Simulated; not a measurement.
**InSe monolayer: phonon inputs changed**

Aim: a phonon run on InSe monolayer at the usual settings, then tests of other inputs against it.

Main program and level: unnamed code; DFT PBEsol, scalar-relativistic, plane waves, PAW; PAW set soft_1.

**1. Starting point**

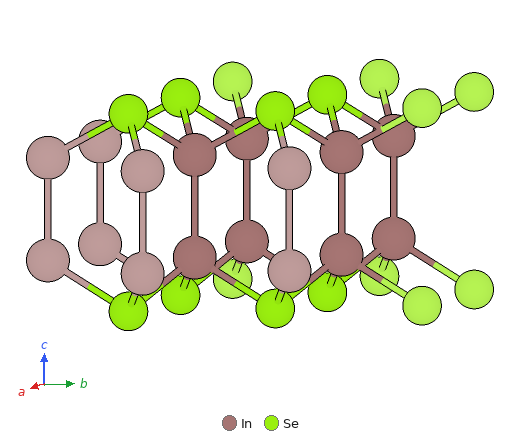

The starting structure, seen slightly off an axis (indium brown, selenium green). 2×2×1 cells are drawn. Some periodic images of atoms are drawn too.

The cell holds 4 atoms: 2 In and 2 Se. Its edges and angles: a = 3.996 Å, b = 3.996 Å, c = 34.100 Å, α = 90.0°, β = 90.0°, γ = 120.0°. It derives from InSe. Vacuum lies along c.

**2. Modes at Γ**

The cell comes from relaxations at this level that are not shown. The zone centre comes first: it holds the modes that light can see, as far as symmetry allows. The response to a homogeneous field gives the Born charges and the dielectric tensor, and its change with displacement the Raman tensors.

input.yaml

```yaml
crystal:
  lattice:
    - [3.9960857113, 0.0, 0.0]
    - [-1.9980428557, 3.4607117416, 0.0]
    - [0.0, 0.0, 34.09996]
  atoms:
    - { symbol: In, position: [0.3333333333, 0.6666666667, 0.3632454124] }
    - { symbol: In, position: [0.3333333333, 0.6666666667, 0.2819166347] }
    - { symbol: Se, position: [0.6666666667, 0.3333333333, 0.4008740361] }
    - { symbol: Se, position: [0.6666666667, 0.3333333333, 0.244288011] }
  periodic: [true, true, false]
kpoints:
  mp_grid: { grid: [9, 9, 1] }
hamiltonian:
  xc: pbesol
  pseudopotentials: { kind: paw, paw: { folder: soft_1 }, xc_functional: pbe }
scf:
  occupations: { method: fixed }
output:
  eigenvalues: true
phonons:
  method: dfpt
  dielectric: true
  raman: true
```

Launch:

```sh
> dft run input.yaml --threads 4 --pin off --max-ram 16384MiB --backend cpu --events-out ev --progress --plain --runs-dir out
```

Numbers of over 12 decimals in the logs are rounded to 6 here.

The program printed:

```text
Warning: phonons.dielectric: true without phonons.rigid_motions: the static dielectric tensor ε⁰ will be withheld (ε∞, Z* and the rows of modes are given); for a crystal or a slab, whose only rigid motions are the translations, set phonons.rigid_motions: translations
Warning: crystal.symmetry: narrowed to the stabiliser of the run's FFT grids — unitary ops 12 → 6. A phonons.method: dfpt run fills in the rows of the dynamical matrix that it does not solve by its symmetry operations, which is exact only for operations that map its FFT grids onto themselves: filled in by any other, the frequencies could depend on the order in which like atoms are typed, or, by more than the grids' own error, on where the crystal sits among the grids' points. Excluded: 6 operations. The run can therefore solve more perturbations, solve them on more k-points, or both, and cost more. [rest of the remark cut]
Engine: dft, aarch64-unknown-linux-gnu
Pseudopotentials: kind: paw
Pseudopotential: In, paw, valence charge 13, recommended cutoff 420 eV (normal), soft_1/In.paw
Pseudopotential: Se, paw, valence charge 16, recommended cutoff 420 eV (normal), soft_1/Se.paw
Functional definition: PBEsol
  exchange = pbesol_x
  correlation = pbesol_c
Crystal: 4 atoms, lattice volume = 471.579 Å³
Basis set: ecut = 420 eV, 9281 PW (Γ), exchange–correlation on 54×54×480 points (8 copies of the dense FFT grid, shifted against one another)
Bands: 35, of which v1, the nominal top of the filled ones, is band 29 counted from 1 (28 counted from 0)
Symmetry: 12 space group operations
k-points: 25 of 81 (irreducible under 2 space group operations, time reversal used)
Non-local potential: In, projectors of the file, l = 0: 2, l = 1: 2, l = 2: 2, l = 3: 1
Non-local potential: Se, projectors of the file, l = 0: 2, l = 1: 2, l = 2: 3, l = 3: 1
PAW form: soft (Blöchl's): semilocal exchange-correlation on the pseudo side does not see the compensation charge
PAW frozen core: In, regenerated for the run's functional, and the local potential with it (the file was generated under x = pbe(κ = 0.804, μ = 0.219515), c = pbe(β = 0.066725))
PAW frozen core: Se, regenerated for the run's functional, and the local potential with it (the file was generated under x = pbe(κ = 0.804, μ = 0.219515), c = pbe(β = 0.066725))
PAW one-centre angular grid: In, 590 points (default); XC on 64 Gauss nodes
PAW one-centre angular grid: Se, 590 points (default); XC on 64 Gauss nodes
Initial density: superposition of atomic densities (neutral atoms: chi_scale 0, normalization atom)
Initial wavefunctions: pseudopotential atomic-orbital guess
Functional: x = pbesol(κ = 0.804, μ = 0.123457), c = pbesol(β = 0.046)
iter 1 solved again at ethr=2.97e-3 eV; its pass at ethr=3.10e-3 eV (dr2=1.72e0 eV) is discarded
SCF iter   1: F=—  HF=-21901.729894 eV  |F-HF|=—  |Δ(HF+E_count)|=         —  Δρ=1.43e-2  dr2=1.74e0  ethr=2.97e-3  ⟨swp⟩=1.0  Hψ=4665  notcnv=0  defer=87
preconditioner: auto → Resta (q_TF=auto, 1.924 Å⁻¹)  ε∞=1.6  [insulator: Δε(μ)=1.746 eV  Ē_g=13.590 eV  n_scr=62 (ndim 8)  ℏωp=10.5 eV  f_vac=0.733  ε∞_Penn≈1.6  vacuum switching on, ρ_ref=1.3e-2 e/Å³]
SCF iter   2: F=—  HF=-21901.351344 eV  |F-HF|=—  |Δ(HF+E_count)|=   3.79e-1  Δρ=7.39e-3  dr2=5.78e-1  ethr=2.97e-3  ⟨swp⟩=4.5  Hψ=1714  notcnv=0  defer=100
SCF iter   3: F=—  HF=-21901.278181 eV  |F-HF|=—  |Δ(HF+E_count)|=   7.32e-2  Δρ=4.14e-3  dr2=1.55e-1  ethr=9.97e-4  ⟨swp⟩=4.4  Hψ=1767  notcnv=0  defer=100
SCF iter   4: F=—  HF=-21901.258282 eV  |F-HF|=—  |Δ(HF+E_count)|=   1.99e-2  Δρ=1.76e-3  dr2=1.80e-2  ethr=2.67e-4  ⟨swp⟩=3.4  Hψ=1264  notcnv=0  defer=100
SCF iter   5: F=—  HF=-21901.255902 eV  |F-HF|=—  |Δ(HF+E_count)|=   2.38e-3  Δρ=4.08e-4  dr2=8.35e-4  ethr=3.11e-5  ⟨swp⟩=3.0  Hψ=1325  notcnv=0  defer=100
SCF iter   6: F=—  HF=-21901.256053 eV  |F-HF|=—  |Δ(HF+E_count)|=   1.51e-4  Δρ=1.07e-4  dr2=3.94e-5  ethr=1.44e-6  ⟨swp⟩=3.6  Hψ=2104  notcnv=0  defer=100
SCF iter   7: F=—  HF=-21901.256059 eV  |F-HF|=—  |Δ(HF+E_count)|=   5.52e-6  Δρ=3.17e-5  dr2=2.72e-6  ethr=6.79e-8  ⟨swp⟩=2.8  Hψ=1493  notcnv=0  defer=100
SCF iter   8: F=—  HF=-21901.256096 eV  |F-HF|=—  |Δ(HF+E_count)|=   3.70e-5  Δρ=5.55e-6  dr2=1.86e-7  ethr=4.69e-9  ⟨swp⟩=2.9  Hψ=1771  notcnv=0  defer=99
SCF iter   9: F=—  HF=-21901.256096 eV  |F-HF|=—  |Δ(HF+E_count)|=   1.24e-7  Δρ=2.55e-6  dr2=2.43e-8  ethr=3.20e-10  ⟨swp⟩=3.0  Hψ=1858  notcnv=0  defer=99
SCF iter  10: F=—  HF=-21901.256096 eV  |F-HF|=—  |Δ(HF+E_count)|=   1.87e-9  Δρ=6.75e-7  dr2=2.06e-9  ethr=4.19e-11  ⟨swp⟩=3.4  Hψ=1979  notcnv=0  defer=99
SCF iter  11: F=—  HF=-21901.256096 eV  |F-HF|=—  |Δ(HF+E_count)|=  4.37e-11  Δρ=1.33e-7  dr2=1.29e-10  ethr=3.55e-12  ⟨swp⟩=2.7  Hψ=1718  notcnv=0  defer=99
SCF iter  12: F=-21901.256096 eV  HF=-21901.256096 eV  |F-HF|=1.09e-10  |Δ(HF+E_count)|=  2.55e-10  Δρ=3.45e-8  dr2=2.30e-11  ethr=1.00e-12  ⟨swp⟩=25.0  Hψ=7781  notcnv=0
SCF 1 converged in 12 iterations: F = -21901.256096 eV  dr2 = 2.30e-11
  greatest PAW one-centre occupation: 1.000 electrons in one spin orbital (limit 2), on the Se atom at site 2 (counted from 0), in its partial waves of l = 2
NSCF: frozen V_eff on 2 k-points
DFPT response loops at Γ: preconditioner auto → none (the input reference at scf.mixing.eps_inf says where Resta's filter doesn't serve); β = 0.50; Broyden in place of MSR1
── the response to a field inside a basis, on 16×16×2 k-points: an SCF that follows is theirs, and a resumed run solves both again ──
Bands: 30, of which v1, the nominal top of the filled ones, is band 29 counted from 1 (28 counted from 0)
k-points: 136
Initial density: handed on by an earlier stage of this run
Initial wavefunctions: pseudopotential atomic-orbital guess (no wavefunctions were taken with the density)
Eigensolver: Dense (136 Hₖ)
SCF iter   1: F=—  HF=-21901.226334 eV  |F-HF|=—  |Δ(HF+E_count)|=         —  Δρ=7.23e-5  dr2=1.06e-5  ethr=1.00e-1
preconditioner: auto → Resta (q_TF=auto, 1.924 Å⁻¹)  ε∞=1.8  [insulator: Δε(μ)=1.684 eV  Ē_g=12.009 eV  n_scr=62 (ndim 8)  ℏωp=10.5 eV  f_vac=0.739  ε∞_Penn≈1.8  vacuum switching on, ρ_ref=1.0e-2 e/Å³]
SCF iter   2: F=—  HF=-21901.226337 eV  |F-HF|=—  |Δ(HF+E_count)|=   2.93e-6  Δρ=3.39e-5  dr2=2.23e-6  ethr=1.82e-8
SCF iter   3: F=—  HF=-21901.226339 eV  |F-HF|=—  |Δ(HF+E_count)|=   1.92e-6  Δρ=7.82e-6  dr2=2.47e-7  ethr=3.84e-9
SCF iter   4: F=—  HF=-21901.226339 eV  |F-HF|=—  |Δ(HF+E_count)|=   1.19e-7  Δρ=2.36e-6  dr2=1.47e-7  ethr=4.26e-10
SCF iter   5: F=—  HF=-21901.226339 eV  |F-HF|=—  |Δ(HF+E_count)|=   2.20e-8  Δρ=8.36e-7  dr2=4.93e-9  ethr=2.54e-10
SCF iter   6: F=—  HF=-21901.226339 eV  |F-HF|=—  |Δ(HF+E_count)|=   2.82e-9  Δρ=2.04e-7  dr2=1.89e-10  ethr=8.51e-12
SCF iter   7: F=-21901.226339 eV  HF=-21901.226339 eV  |F-HF|=2.91e-11  |Δ(HF+E_count)|=  2.15e-10  Δρ=5.48e-8  dr2=6.46e-12  ethr=1.00e-12
SCF 1 converged in 7 iterations: F = -21901.226339 eV  dr2 = 6.46e-12
  greatest PAW one-centre occupation: 1.000 electrons in one spin orbital (limit 2), on the Se atom at site 3 (counted from 0), in its partial waves of l = 2
DFPT response loops at Γ: mixed as the last ones told, above
DFPT response loops at Γ: mixed as the last ones told, above
SCF converged after 12 iterations
Free energy (F): -21901.256096 eV
Harris-Foulkes:  -21901.256096 eV  (|F-HF|=1.09e-10)
Internal energy: -21901.256096 eV  (E = F + TS)
E sigma→0 (E₀):  -21901.256096 eV
Fermi energy:    -6.008435 eV
--- Per-component energies (eV) ---
  E_band       = -1637.067665
  E_kinetic    = 658.629288
  E_local      = -139205.281105  (includes V_loc(G=0)·N_el)
  E_nonlocal   = -48.283084
  E_hartree    = 69125.174777
  E_xc         = -451.577615
  E_vxc        = -358.621313  (∫ρ·V_xc dr)
  E_paw        = -12449.054683  (= ΣΔE_a)
  E_vpaw       = -933.859827  (= ΣTr[D̂ρ^β])
  E_aug_tail   = -0.000471  (compensation charges beyond the density's cutoff)
  E_ewald      = 60466.648087
  E_core_change = 2.488711  (= ΣΔE_core)
  E_smearing   = -0.000000  (= −TS)
  E_closure    = 0.000000  (closes the sum)
  Σ components = -21901.256096   (vs F -21901.256096, Δ=0.00e0)
--- Band table (eV; the first three rows and the last of 25) ---
  k-point 0: bands = [... 25 lower, -6.4578, -6.3799, -6.3799, -6.0821, -4.3602, -3.1977, -0.9082 (-0.9082°), -0.9082 (-0.9082°), ... 2 higher]
  k-point 1: bands = [... 25 lower, -7.0311, -6.6141, -6.5178, -6.0172, -3.7637, -2.5826, -1.5380 (-1.5380°), -0.7853 (-0.7853°), ... 2 higher]
  k-point 2: bands = [... 25 lower, -7.7164, -6.9671, -6.8331, -6.0406, -3.2001, -2.9200, -1.2247 (-1.2247°), -1.0238 (-1.0237°), ... 2 higher]
  k-point 24: bands = [... 25 lower, -8.3352, -8.0474, -7.5462, -6.4478, -2.9674, -2.8289, -1.9095, -0.6219, ... 2 higher]
  ° read free of the cell's end (the report's vacuum.weakly_bound_levels)
--- Phonons (Γ-DFPT): 8 representative perturbations + reference, on 25 of 81 k-points (Σ response iterations 30) ---
  ASR residual: 8.745e-5 → 0.000e0 eV/Å²; symmetrization residual: 4.299e-5 eV/Å²
  The last average, over the group as it would stand without the narrowing to the FFT grids, took up to 7.446e-6 eV/Å² of the zone centre's force constants
  ASR residual per site (eV/Å²): 2.13e-5 1.53e-5 8.74e-5 6.72e-5
  Γ frequencies (cm⁻¹): 0.00 0.00 0.00 36.28 36.28 105.87 169.58 169.58 173.56 173.56 198.95 226.42
  ε∞ (high-frequency dielectric tensor):
        2.738928    -0.000000     0.000000
       -0.000000     2.738928     0.000000
        0.000000     0.000000     1.211974
  α∞ (the layer's polarisability for a field applied outside it; Å, Gaussian; ε∞ is over the cell's 34.100 Å):
        4.718734    -0.000000     0.000000
       -0.000000     4.718734     0.000000
        0.000000     0.000000     0.575211
  ε⁰ (static dielectric tensor): not given — the deck does not say what the cell's rigid motions are, and on a molecule in a box or a wire the rigid rotations would enter the sum over the modes at Γ. For a crystal or a slab, whose only rigid motions are the translations, set phonons.rigid_motions: translations.
  Born effective charges Z* (e; rows j = field, columns β = displacement):
    site 0:
         2.37660   -0.00000   -0.00000
         0.00000    2.37660   -0.00000
        -0.00000    0.00000    0.16577
    site 1:
         2.37660   -0.00000    0.00000
         0.00000    2.37660   -0.00000
         0.00000   -0.00000    0.16577
    site 2:
        -2.37660    0.00000   -0.00000
        -0.00000   -2.37660    0.00000
        -0.00000   -0.00000   -0.16577
    site 3:
        -2.37660    0.00000    0.00000
        -0.00000   -2.37660    0.00000
        -0.00000    0.00000   -0.16577
  Z* charge neutrality: 5.005e-3 e pre-enforcement
  solved inside a basis spanned on kpoints, on 16×16×2 k-points transformed towards the longest dipole: ε∞ is read to err by 1.0e-2, Z* by 1.9e-2 e (field_mesh: kpoints solves on kpoints); Z* is corrected for what the basis lacks
  Raman tensors (in the event stream and the table raman_tensors.tsv): an entry may err by 4.5e-1 Å², one of the second-order susceptibility by 6.6e-1 pm/V (basis, points and sum rule); their sum over the sites missed zero by 8.085e-4 Å² ahead of its enforcement
  optical modes at Γ without the LO–TO term, one row a degenerate level:
      ω (cm⁻¹)  modes    IR ((D/Å)²/amu)  static Raman (Å⁴/amu)  depolarisation
         36.28      2             0.0000                 0.2902           0.750
        105.87      1             0.0000                52.6293           0.092
        169.58      2             0.0000                 0.3405           0.750
        173.56      2            11.1401                 0.7134           0.750
        198.95      1             0.0271                 0.0000               —
        226.42      1             0.0000               169.5887           0.118
```

Run time: 40 min. Hardware: 4 threads of Arm Neoverse V1, shared host; peak memory 4.6 GiB; 2.5 h of CPU time.

The column dr2 measures how far the density is from self-consistency, as an energy; F and HF (Harris–Foulkes) agree once it is small.

This step gave:

```
gap on the k-mesh                                       : 1.648 eV
sum-rule residual before enforcement                    : 8.74e-5 eV/Å²
miss of the charge sum rule                             : 0.005005 e
estimated error of the dielectric tensor                : 0.01024
estimated error of the Born charges                     : 0.01859 e
point group                                             : -6m2
area per atom                                           : 3.457 Å²
highest optical mode at the zone centre (no LO-TO term) : 226.4 cm⁻¹
lowest optical zone-centre mode                         : 36.28 cm⁻¹
largest Born charge (third of the trace)                : 1.640 e
```

Without the LO-TO term. Patterns of degenerate modes are one choice out of their space. The modes at Γ (shares of kinetic energy by element, %):

| mode | frequency (cm⁻¹) | symmetry | In % | Se % |
| --- | --- | --- | --- | --- |
| 1 | 0.0 | acoustic | 59 | 41 |
| 2 | 0.0 | acoustic | 59 | 41 |
| 3 | 0.0 | acoustic | 59 | 41 |
| 4 | 36.3 | E'' | 62 | 38 |
| 5 | 36.3 | E'' | 62 | 38 |
| 6 | 105.9 | A1' | 30 | 70 |
| 7 | 169.6 | E'' | 38 | 62 |
| 8 | 169.6 | E'' | 38 | 62 |
| 9 | 173.6 | E' | 41 | 59 |
| 10 | 173.6 | E' | 41 | 59 |
| 11 | 198.9 | A2'' | 41 | 59 |
| 12 | 226.4 | A1' | 70 | 30 |

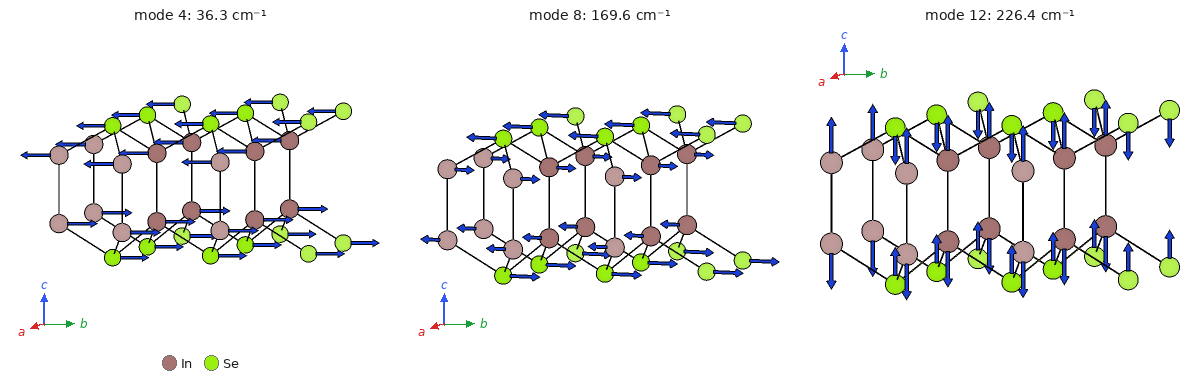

Displacement patterns of modes 4, 8 and 12 at Γ; arrows are exaggerated. 2×2×1 cells are drawn. Some periodic images of atoms are drawn too.

Before it was imposed, the acoustic sum rule was missed by 8.7e-5 eV/Å² and the charge sum rule by 0.0050 e. Small misses are needed for a sound result but don't prove that mesh and cutoff are converged. The lowest optical mode is real, 36.3 cm⁻¹.

(Continued in part 2 of 2.)

[Logs are printed without paths, hosts, clocks, repeated set-up lines and the standing remarks that a program may print on its own settings, such as how far it seeks lower states.]

[Hosts, paths, dates, database ids (printed as entryN), source tags and the programs' standing remarks are cut or masked in the printed files.]
